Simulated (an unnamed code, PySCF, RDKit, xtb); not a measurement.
# Which structure has the formula C2H4Cl?, part 2 of 2

Only the formula C2H4Cl is given (odd number of electrons). Aim: find the structure of lowest free energy at 600 K, then its properties.

xtb, the unnamed code and PySCF; isolated molecules. Earlier steps stand in the parts before.

**12. The ranking**

Energies in kcal/mol from c848a; G adds the thermal terms to the CCSD(T)/def2-SVP + MP2/def2-TZVPP - MP2/def2-SVP energy. The columns left of the relaxed level are at the tight-binding geometries.

```csv
label,SMILES,spin,GFN2-xTB,HF/STO-3G,r2SCAN-D4/def2-SVP,PBE0-D3(BJ)/pcseg-1,HF/def2-SVP,MP2/def2-SVP,CCSD(T)/def2-SVP + MP2/def2-TZVPP - MP2/def2-SVP,G,share at equilibrium,T1
c848a,C[CH]Cl,doublet,0.0,0.0,0.0,0.0,0.0,0.0,0.0,0.0,98.8 %,0.013
c988a,[CH2]CCl,doublet,7.4,5.0,5.6,4.5,2.8,5.4,3.9,5.2,1.2 %,0.011
c851,[CH2][Cl][CH2] ‡,doublet,82.3,188.1,106.8,102.1,120.7,113.7,94.7,93.7,< 0.1 %,0.051
```

‡ marks the bonded skeleton alone, with all bonds drawn single: no Lewis structure was assigned that passes a check against the bond lengths.

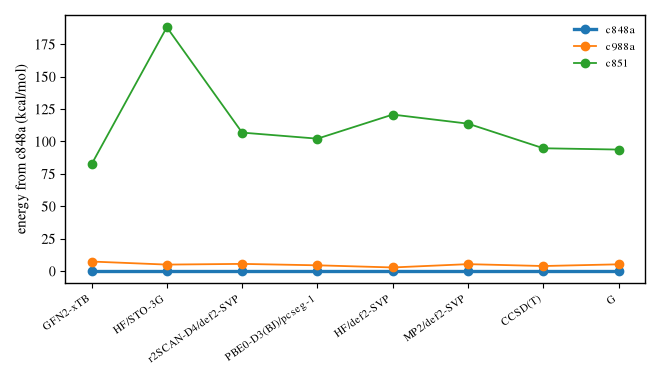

The finalists at each level, measured from c848a.

Lowest found: c848a, `C[CH]Cl`, a doublet of point group C1. Bond lengths: C1–C2 1.474 Å, C2–Cl3 1.720 Å, C1–H4 1.103 Å, C1–H5 1.096 Å, C1–H6 1.098 Å, C2–H7 1.087 Å. Angles: C1–C2–Cl3 119.4°, C1–C2–H7 124.0°, Cl3–C2–H7 114.2°, C2–C1–H4 112.3°, C2–C1–H5 109.8°, C2–C1–H6 111.5°, H4–C1–H5 107.7°, H4–C1–H6 107.0°, H5–C1–H6 108.4°.

```xyz
7

C    -1.4501    2.0039   -1.6340
C    -0.3387    1.4582   -0.8337
Cl    1.1348    2.3383   -0.7242
H    -1.2273    2.0020   -2.7146
H    -2.3508    1.3993   -1.4781
H    -1.6763    3.0416   -1.3549
H    -0.2574    0.4156   -0.5380
```

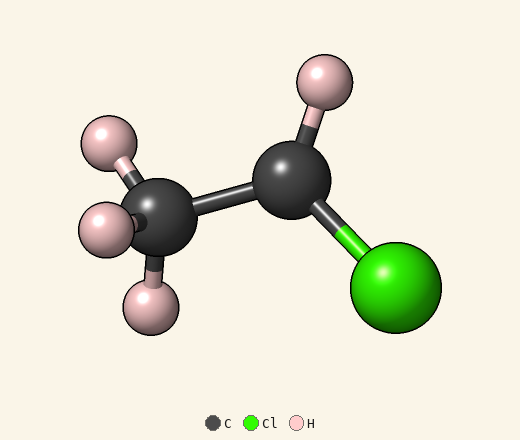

The lowest structure found, seen from a chosen angle (carbon dark grey, chlorine green, hydrogen pink).

**13. Density, orbitals and dipole (PBE0/def2-TZVPD)**

File input.yaml:

```yaml
crystal:
  periodic: [false, false, false]
  atoms:
    - symbol: C
      position_ang: [-1.450059, 2.003875, -1.633997]
    - symbol: C
      position_ang: [-0.338717, 1.458205, -0.833719]
    - symbol: Cl
      position_ang: [1.134812, 2.338339, -0.724181]
    - symbol: H
      position_ang: [-1.227339, 2.001953, -2.714620]
    - symbol: H
      position_ang: [-2.350832, 1.399255, -1.478085]
    - symbol: H
      position_ang: [-1.676349, 3.041623, -1.354889]
    - symbol: H
      position_ang: [-0.257436, 0.415586, -0.538047]
basis:
  gaussian:
    orbitals: def2-TZVPD
magnetization:
  spin_polarized: true
  initial_magnetization: 1
hamiltonian:
  xc: {name: PBE0}
output: {forces: true, orbitals: {seedname: orbitals}}
```

Started as:

```
$ dft run input.yaml --threads 1 --pin off --max-ram 2610MiB --events-out events.jsonl --progress --plain --runs-dir runs
```

Log, cut to the lines that bear on the results:

```text
Warning: RAYON_NUM_THREADS=1 ignored (pool sized by the plan → 1); use --threads N
Functional definition: PBE0
  name "PBE0"
[...]
860 factors; their error is unknown
[...]
mean field -14654.91586913 eV, -538.5582247319 hartree, gradient 2.7e-5 eV, S^2 0.755791; 0 other end points of the search recorded, 0 dependent functions left out
[...]
reference -14654.91591055 eV, -538.5582262541 hartree; 17, 16 occupied and 139, 140 virtual orbitals, 860 factors
Total energy: -14654.91591055 eV, -538.5582262541 hartree
Atom 0 at    -1.450059     2.003875    -1.633997 Å, force    -0.093261     0.049833    -0.047812 eV/Å
Atom 1 at    -0.338717     1.458205    -0.833719 Å, force     0.316339    -0.018799     0.062777 eV/Å
Atom 2 at     1.134812     2.338339    -0.724181 Å, force    -0.325201    -0.178040    -0.031078 eV/Å
Atom 3 at    -1.227339     2.001953    -2.714620 Å, force    -0.017855     0.000117     0.133843 eV/Å
Atom 4 at    -2.350832     1.399255    -1.478085 Å, force     0.102170     0.069458    -0.023851 eV/Å
Atom 5 at    -1.676349     3.041623    -1.354889 Å, force     0.040250    -0.130794    -0.035509 eV/Å
Atom 6 at    -0.257436     0.415586    -0.538047 Å, force    -0.022441     0.208225    -0.058370 eV/Å
Dipole moment:    -0.288795    -0.135023    -0.100949 e Å
```

Wall time 14 s (1 thread of Intel Xeon at 2.50GHz (Skylake/Cascade Lake), shared host).

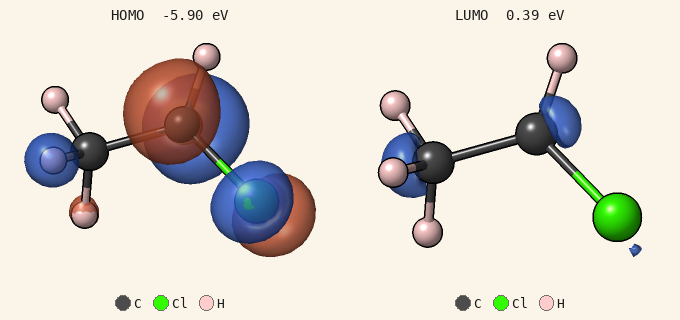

Frontier orbitals of this run (spin up), surfaces at ±0.2 Å^-3/2.

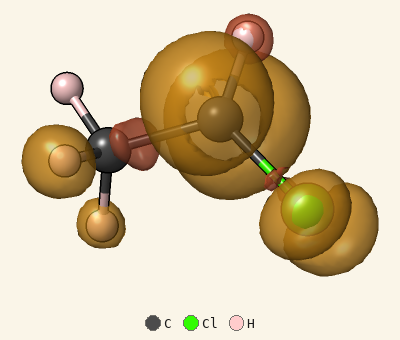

Spin density, surfaces at ±0.03 e/Å³.

**14. Frequencies after a tight-binding relaxation (GFN2-xTB)**

File start.xyz:

```xyz
7
c848a
C     -1.450059     2.003875    -1.633997
C     -0.338717     1.458205    -0.833719
Cl     1.134812     2.338339    -0.724181
H     -1.227339     2.001953    -2.714620
H     -2.350832     1.399255    -1.478085
H     -1.676349     3.041623    -1.354889
H     -0.257436     0.415586    -0.538047
```

Started as:

```
$ xtb start.xyz --gfn 2 --ohess tight --uhf 1
```

Log, cut to the lines that bear on the results:

```text
* xtb version 6.7.1
[...]
          :  # basis functions                  22          :
[...]
          :  # electrons                        19          :
[...]
          :  Hamiltonian                  GFN2-xTB          :
[...]
          :  net charge                          0          :
          :  unpaired electrons                  1          :
[...]
   *** convergence criteria satisfied after 10 iterations ***
[...]
   *** GEOMETRY OPTIMIZATION CONVERGED AFTER 14 ITERATIONS ***
[...]
   *** convergence criteria satisfied after 3 iterations ***
[...]
         ::                     SUMMARY                     ::
         :::::::::::::::::::::::::::::::::::::::::::::::::::::
         :: total energy             -10.793626451156 Eh    ::
         :: gradient norm              0.000063936027 Eh/a0 ::
         :: HOMO-LUMO gap              5.149464443612 eV    ::
         ::.................................................::
         :: SCC energy               -10.889022648723 Eh    ::
         :: -> isotropic ES            0.003303565017 Eh    ::
         :: -> anisotropic ES          0.000611527593 Eh    ::
         :: -> anisotropic XC          0.004785584697 Eh    ::
         :: -> dispersion             -0.002749599860 Eh    ::
         :: repulsion energy           0.095396197567 Eh    ::
         :: add. restraining           0.000000000000 Eh    ::
         :: total charge               0.000000000000 e     ::
         :::::::::::::::::::::::::::::::::::::::::::::::::::::
[...]
        10        1.0000           -0.3132011              -8.5226 (HOMO)
        11                         -0.1239616              -3.3732 (LUMO)
[...]
     #   Z          covCN         q      C6AA      α(0)
     1   6 C        3.775    -0.106    22.559     6.767
     2   6 C        2.796    -0.002    28.071     8.679
     3  17 Cl       0.916    -0.128   103.126    15.536
     4   1 H        0.924     0.064     2.153     2.295
     5   1 H        0.925     0.058     2.227     2.334
     6   1 H        0.925     0.066     2.135     2.285
     7   1 H        0.926     0.049     2.326     2.385
[...]
          | TOTAL ENERGY              -10.793626451159 Eh   |
          | TOTAL ENTHALPY            -10.737434427083 Eh   |
          | TOTAL FREE ENERGY         -10.769637139970 Eh   |
          | GRADIENT NORM               0.000063971083 Eh/α |
[...]
```

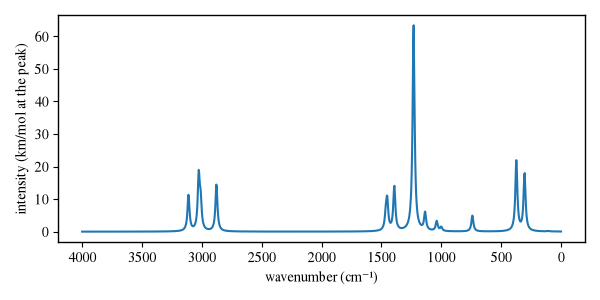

Harmonic infrared spectrum, unscaled, lines broadened by 10 cm⁻¹.

**15. Electronic excitations (TD-B3LYP/def2-SVPD)**

File run.py:

```python
from pyscf import gto, dft, tdscf

mol = gto.M(
    atom=[
    ('C', (-1.450059, 2.003875, -1.633997)),
    ('C', (-0.338717, 1.458205, -0.833719)),
    ('Cl', (1.134812, 2.338339, -0.724181)),
    ('H', (-1.227339, 2.001953, -2.714620)),
    ('H', (-2.350832, 1.399255, -1.478085)),
    ('H', (-1.676349, 3.041623, -1.354889)),
    ('H', (-0.257436, 0.415586, -0.538047)),
],
    basis='def2-svpd',
    max_memory=1860,
    spin=1,
    verbose=3,
)

myscf = dft.UKS(mol)
myscf.xc = 'b3lyp'
myscf = myscf.density_fit(auxbasis='def2-universal-jkfit')
myscf.grids.level = 2
myscf.max_cycle = 100
myscf.kernel()
if not myscf.converged:
    myscf = myscf.newton().run(myscf.mo_coeff, myscf.mo_occ)

energy = myscf.e_tot
print(f'total energy: {energy:.8f} hartree')

td = tdscf.TDA(myscf)
td.nstates = 5
td.kernel()
td.analyze()
roots = td.e * 27.211386
osc = td.oscillator_strength()
print('state   eV      nm      f')
for i, (w, f) in enumerate(zip(roots, osc), 1):
    print('%3d %9.4f %8.1f %9.5f' % (i, w, 1239.842 / w, f))
```

Started as:

```
$ OMP_NUM_THREADS=1 python run.py
```

Log:

```text
WARN: HOMO -0.167848761225462 >= LUMO -0.167848761225462

converged SCF energy = -538.58855219138  <S^2> = 0.75442058  2S+1 = 2.0044157
total energy: -538.58855219 hartree
Excitation energies (eV)
[4.71311755 5.06898847 5.18933257 5.79942006 6.09139186]

** Excitation energies and oscillator strengths **
state   eV      nm      f
  1    4.7131    263.1   0.00091
  2    5.0690    244.6   0.00007
  3    5.1893    238.9   0.00124
  4    5.7994    213.8   0.00636
  5    6.0914    203.5   0.06636
```

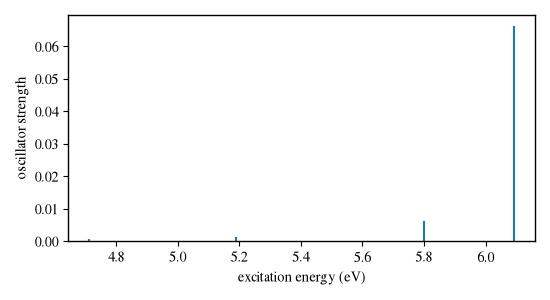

Vertical excitations as sticks.

The roots found:

```csv
excited state,energy (eV),strength
1,4.713,0.0009
2,5.069,0.0001
3,5.189,0.0012
4,5.799,0.0064
5,6.091,0.0664
```

**16. The cation at the same geometry (PBE0/def2-TZVPD)**

File input.yaml:

```yaml
crystal:
  periodic: [false, false, false]
  atoms:
    - {symbol: C, position_ang: [-1.450059, 2.003875, -1.633997]}
    - {symbol: C, position_ang: [-0.338717, 1.458205, -0.833719]}
    - {symbol: Cl, position_ang: [1.134812, 2.338339, -0.724181]}
    - {symbol: H, position_ang: [-1.227339, 2.001953, -2.714620]}
    - {symbol: H, position_ang: [-2.350832, 1.399255, -1.478085]}
    - {symbol: H, position_ang: [-1.676349, 3.041623, -1.354889]}
    - {symbol: H, position_ang: [-0.257436, 0.415586, -0.538047]}
basis:
  gaussian: {orbitals: def2-TZVPD}
total_charge: 1
hamiltonian: {xc: pbe0}
```

Started as:

```
$ dft run input.yaml --threads 1 --pin off --max-ram 2610MiB --events-out events.jsonl --progress --plain --runs-dir runs
```

Log:

```text
Warning: RAYON_NUM_THREADS=1 ignored (pool sized by the plan → 1); use --threads N
Functional definition: PBE0
  name "PBE0"
  parameter a = 0.25
  parameter kappa = 0.804
  parameter beta = 0.06672455060314922
  exchange = (1 - a)*pbe_x(kappa = kappa, mu = beta*pi^2/3) + a*exact_x
  correlation = pbe_c(beta = beta)
860 factors; their error is unknown
mean field evaluation 1: about -14637.3432 eV, gradient 6.4e1 eV
mean field evaluation 2: about -14630.7520 eV, gradient 7.7e1 eV
mean field evaluation 4: about -14646.5450 eV, gradient 7.5e0 eV
mean field evaluation 8: about -14646.6725 eV, gradient 9.2e-2 eV
mean field evaluation 16: about -14646.6845 eV, gradient 2.8e-5 eV
mean field -14646.68447251 eV, -538.2557264855 hartree, gradient 2.8e-5 eV, S^2 0.000000; 0 other end points of the search recorded, 0 dependent functions left out
reference -14646.68450256 eV, -538.2557275897 hartree; 16, 16 occupied and 140, 140 virtual orbitals, 860 factors
Total energy: -14646.68450256 eV, -538.2557275897 hartree
```

It took 5.1 s on 1 thread of Intel Xeon at 2.50GHz (Skylake/Cascade Lake), shared host.

Difference from the parent: 8.23 eV. Only this spin of the product was run; a higher spin can lie lower.

**17. The anion at the same geometry (PBE0/def2-TZVPD)**

Changes to input.yaml since step 16:

```diff
@@ -12,3 +12,4 @@
   gaussian: {orbitals: def2-TZVPD}
-total_charge: 1
+total_charge: -1
 hamiltonian: {xc: pbe0}
+scf: {lower_state_search: off}
```

Started as:

```
$ dft run input.yaml --threads 1 --pin off --max-ram 2610MiB --events-out events.jsonl --progress --plain --runs-dir runs
```

Log, cut to the lines that bear on the results:

```text
Warning: RAYON_NUM_THREADS=1 ignored (pool sized by the plan → 1); use --threads N
Functional definition: PBE0
  name "PBE0"
[...]
860 factors; their error is unknown
[...]
mean field -14654.55035158 eV, -538.5447922096 hartree, gradient 5.3e-6 eV, S^2 0.000000; 0 other end points of the search recorded, 0 dependent functions left out
reference -14654.55038869 eV, -538.5447935735 hartree; 17, 17 occupied and 139, 139 virtual orbitals, 860 factors
Total energy: -14654.55038869 eV, -538.5447935735 hartree
Checks for a lower state left out: stability, starts, cluster_reference, orbital_swaps, neighbouring_geometries, increment
```

Wall time 4.5 s (1 thread of Intel Xeon at 2.50GHz (Skylake/Cascade Lake), shared host).

Parent less the species with the added electron: -0.37 eV. The extra electron isn't bound at this geometry, so the number measures the basis, not the molecule.

**18. The quartet at the same geometry (PBE0/def2-TZVPD)**

File input.yaml:

```yaml
crystal:
  periodic: [false, false, false]
  atoms:
    - symbol: C
      position_ang: [-1.450059, 2.003875, -1.633997]
    - symbol: C
      position_ang: [-0.338717, 1.458205, -0.833719]
    - symbol: Cl
      position_ang: [1.134812, 2.338339, -0.724181]
    - symbol: H
      position_ang: [-1.227339, 2.001953, -2.714620]
    - symbol: H
      position_ang: [-2.350832, 1.399255, -1.478085]
    - symbol: H
      position_ang: [-1.676349, 3.041623, -1.354889]
    - symbol: H
      position_ang: [-0.257436, 0.415586, -0.538047]
basis:
  gaussian: {orbitals: def2-TZVPD}
magnetization: {spin_polarized: true, initial_magnetization: 3}
hamiltonian: {xc: {name: PBE0}}
```

Started as:

```
$ dft run input.yaml --threads 1 --pin off --max-ram 2610MiB --events-out events.jsonl --progress --plain --runs-dir runs
```

Log:

```text
Warning: RAYON_NUM_THREADS=1 ignored (pool sized by the plan → 1); use --threads N
Functional definition: PBE0
  name "PBE0"
  parameter a = 0.25
  parameter kappa = 0.804
  parameter beta = 0.06672455060314922
  exchange = (1 - a)*pbe_x(kappa = kappa, mu = beta*pi^2/3) + a*exact_x
  correlation = pbe_c(beta = beta)
860 factors; their error is unknown
mean field evaluation 1: about -14637.9250 eV, gradient 4.4e1 eV
mean field evaluation 2: about -14607.1358 eV, gradient 8.1e1 eV
mean field evaluation 4: about -14647.6840 eV, gradient 5.2e0 eV
mean field evaluation 8: about -14647.8146 eV, gradient 2.1e-1 eV
mean field evaluation 16: about -14647.8336 eV, gradient 1.3e-3 eV
mean field evaluation 32: about -14647.6680 eV, gradient 1.0e0 eV
mean field -14647.83363432 eV, -538.2979574029 hartree, gradient 2.9e-5 eV, S^2 3.758313; 4 other end points of the search recorded, 0 dependent functions left out
reference -14647.83367643 eV, -538.2979589506 hartree; 18, 15 occupied and 138, 141 virtual orbitals, 860 factors
Total energy: -14647.83367643 eV, -538.2979589506 hartree
```

Wall time 14 s (1 thread of Intel Xeon at 2.50GHz (Skylake/Cascade Lake), shared host).

It lies 7.08 eV above the doublet.

**19. Stability of the SCF solution (PBE0/def2-SVP)**

File geometry.xyz:

```xyz
7
C2H4Cl
C     -1.450059     2.003875    -1.633997
C     -0.338717     1.458205    -0.833719
Cl     1.134812     2.338339    -0.724181
H     -1.227339     2.001953    -2.714620
H     -2.350832     1.399255    -1.478085
H     -1.676349     3.041623    -1.354889
H     -0.257436     0.415586    -0.538047
```

File input.py:

```python
from pyscf import gto, dft

mol = gto.M(
    atom='geometry.xyz',
    spin=1,
    verbose=3,
    basis='def2-svp',
    max_memory=1860,
)

calc0 = dft.UKS(mol)
calc0.xc = 'pbe0'
calc0 = calc0.density_fit(auxbasis='def2-universal-jkfit')
calc0.max_cycle = 100
calc0.grids.level = 3
calc0.kernel()
if not calc0.converged:
    calc0 = calc0.newton().run(calc0.mo_coeff, calc0.mo_occ)

etot = calc0.e_tot
print('E = %.10f Eh' % etot)
mo_i, mo_e, stable_i, stable_e = calc0.stability(internal=True, external=True, return_status=True)
print('stable: internal', stable_i, 'external', stable_e)
```

Started as:

```
$ OMP_NUM_THREADS=1 python input.py
```

Log:

```text
WARN: HOMO -0.161610879848928 >= LUMO -0.161610879848928

converged SCF energy = -538.311299963248  <S^2> = 0.75481366  2S+1 = 2.0048079
E = -538.3112999632 Eh
<class 'pyscf.df.df_jk.DFUKS'> wavefunction is stable in the internal stability analysis
<class 'pyscf.df.df_jk.DFUKS'> wavefunction is stable in the real -> complex stability analysis
<class 'pyscf.df.df_jk.DFUKS'> wavefunction has an UHF/UKS -> GHF/GKS instability
stable: internal True external False
```

The stability test raises a flag; for an open shell a flag towards a general spinor solution can be the free rotation of the spin.

**20. Outcome**

What follows sums up all 2 parts.

| quantity | value |
| --- | --- |
| lowest structure found | C[CH]Cl, doublet, C1 |
| next finalist | [CH2]CCl, doublet, 5.2 kcal/mol higher in G |
| share at equilibrium, among the finalists | 98.8 % |
| funnel | 7 starts, 6 minima at GFN2-xTB, 4 screening runs, 3 relaxed, 3 ranked |
| harmonic wavenumbers, lowest and highest (PBE0-D3(BJ)/pcseg-1) | 150 and 3252 cm⁻¹ |
| rotational constants, same geometry | 1.421, 0.1834, 0.1677 cm⁻¹ |
| dipole moment (PBE0/def2-TZVPD) | 1.61 D |
| HOMO energy (highest over α and β) (PBE0/def2-TZVPD) | -5.90 eV |
| LUMO energy (lowest over α and β) (PBE0/def2-TZVPD) | -1.49 eV |
| lowest excitation (TD-B3LYP/def2-SVPD) | 4.71 eV (f = 0.001) |
| strongest of the states computed, same level | 6.09 eV (f = 0.066) |
| vertical ionisation energy (to the singlet cation) | 8.23 eV |
| vertical electron affinity | -0.37 eV (unbound: the value depends on the basis) |
| vertical quartet less doublet | +7.08 eV |

The search ends on `C[CH]Cl`. Among the finalists first place is clear (5.2 kcal/mol); structures outside the list aren't covered. GFN2-xTB, HF/STO-3G, r2SCAN-D4/def2-SVP, PBE0-D3(BJ)/pcseg-1, HF/def2-SVP and MP2/def2-SVP already put its bonding pattern lowest among the structures in one piece. A large T1 diagnostic among the finalists warns that one reference determinant may not suffice. It concerns: the finalist [CH2][Cl][CH2] ‡ (doublet). The stability test raises a flag; for an open shell a flag towards a general spinor solution can be the free rotation of the spin. Lowest found is not proven lowest: the search is finite, and each finalist counts with one conformer. Patterns outside the rules of the enumeration were met only by chance.

‡ marks the bonded skeleton alone, with all bonds drawn single: no Lewis structure was assigned that passes a check against the bond lengths.
